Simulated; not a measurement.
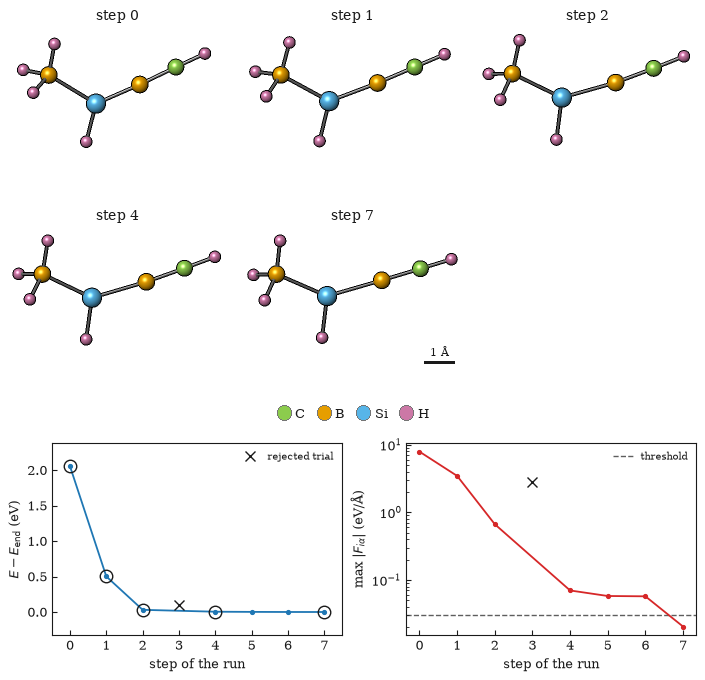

Frames of a relaxation of CH₅B₂Si (charge −1), marked on the history of the run. Style: ball-and-stick. Shown at a tilt.



Theory: RKS PBE-D4/def2-SVPD. (force threshold 0.03 eV/Å; at most 250 steps)

What happens along the run?

The energy falls by 2.056 eV in 6 accepted moves (7 points after the start). The largest force component goes from 7.9 to 0.02 eV/Å. The line search rejected the trial step at point 3 of the run, counted from 0. An H atom moves most after the best rigid fit: 0.46 Å. Largest moves by element: H 0.46 Å, C 0.34 Å, Si 0.32 Å, B 0.27 Å. Near-neighbour distances that change, for instance: B–Si 1.598 → 1.908 Å, H–Si 1.420 → 1.533 Å, B–H 1.150 → 1.244 Å, B–Si 2.009 → 1.977 Å. Bond angles that change, for instance: B–Si–B 122.0° → 137.9°, B–Si–H 124.6° → 109.0°, Si–B–H 113.4° → 103.8°. From step 0 to 1: an H atom moves most (0.16 Å), energy −1.555 eV. From step 1 to 2: an H atom moves most (0.19 Å), energy −0.470 eV. From step 2 to 4: an H atom moves most (0.06 Å), energy −0.027 eV. From step 4 to 7: an H atom moves most (0.11 Å), energy −0.004 eV.

| step | E − E(0), eV | largest force component, eV/Å | note |
| --- | --- | --- | --- |
| 0 | 0.0000 | 7.9023 |  |
| 1 | -1.5548 | 3.4593 |  |
| 2 | -2.0252 | 0.6683 |  |
| 3 | -1.9555 | 2.8204 | rejected |
| 4 | -2.0519 | 0.0701 |  |
| 5 | -2.0544 | 0.0580 |  |
| 6 | -2.0557 | 0.0574 |  |
| 7 | -2.0560 | 0.0205 |  |

Timing: the run behind this (9 atoms in its input) took 17 s on 2 threads of Intel Xeon Platinum 8488C. Command: `dft run in.yaml --threads 2 --pin off --events-out ev --progress --plain --max-ram 4352MiB`. The host was shared, and the program was a development build.
